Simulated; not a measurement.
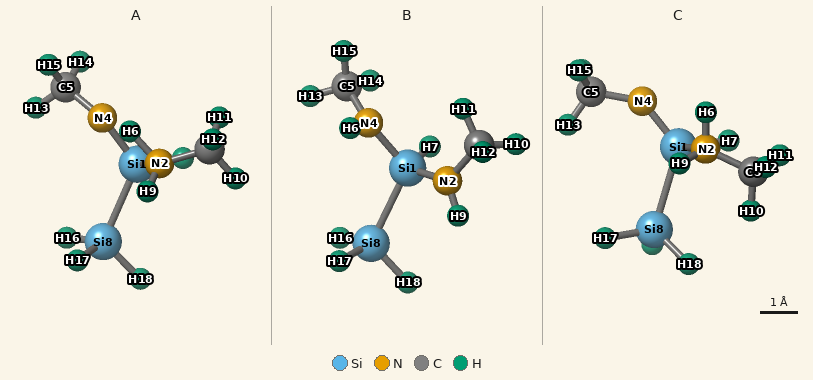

Three geometries of C₂H₁₂N₂Si₂: a saddle point and the two minima that it joins, in shuffled order. The picture is a ball-and-stick view, seen at a tilt. Sticks join atoms that are closer than about 1.2 times the sum of their covalent radii (a little more with hydrogen).

Stationary points at PBE0-D4/def2-TZVP, single-point energies with B2PLYP, r2SCAN0-D4, wB97M-V, PBE0-D4, CAM-B3LYP-D4, wB97X-V (def2-TZVPP where no basis is named). The energies are electronic, without zero-point or thermal terms, and both ends are the minima reached downhill from the saddle, with any fragments still in contact.

**Which frame is the transition state, what reaction does it lead through, and what barrier is to be expected?**

Frame A is the saddle point. From B over the saddle to C, a bond forms: N2–H6 (3.03 → 1.19 → 1.02 Å). A bond breaks: N4–H6 (1.01 → 1.47 → 2.71 Å). Bonds that stay but change much: Si1–N2 (1.71 → 1.86 → 2.00 Å). The saddle has one imaginary mode, 1130i cm⁻¹. With B2PLYP the barrier is 49.4 kcal/mol from B and 5.7 kcal/mol from C, and C lies 43.7 kcal/mol above B.

| level | barrier from B (kcal/mol) | barrier from C (kcal/mol) | C less B (kcal/mol) |
| --- | --- | --- | --- |
| B2PLYP | 49.4 | 5.7 | 43.7 |
| r2SCAN0-D4 | 50.1 | 4.7 | 45.4 |
| wB97M-V | 50.7 | 5.8 | 44.9 |
| PBE0-D4 | 47.8 | 3.9 | 43.9 |
| CAM-B3LYP-D4 | 51.4 | 5.5 | 45.9 |
| wB97X-V | 51.7 | 5.7 | 46.0 |

Time and hardware: 21 timed runs behind this (inputs of 18 atoms) took 9.5 s to 6 min of wall time each (median 14 s), on one NVIDIA H100 GPU, with 2 threads of AMD EPYC 7R13. For example: wB97X-V/def2-TZVPP (3 runs), 9.5 to 17 s each; PBE0-D4/def2-TZVP vibrational analysis (3 runs), 3.9 to 6 min each. The times give a sense of scale, and aren't a controlled comparison. The hosts and some GPUs were shared with other jobs. The program was a development build.
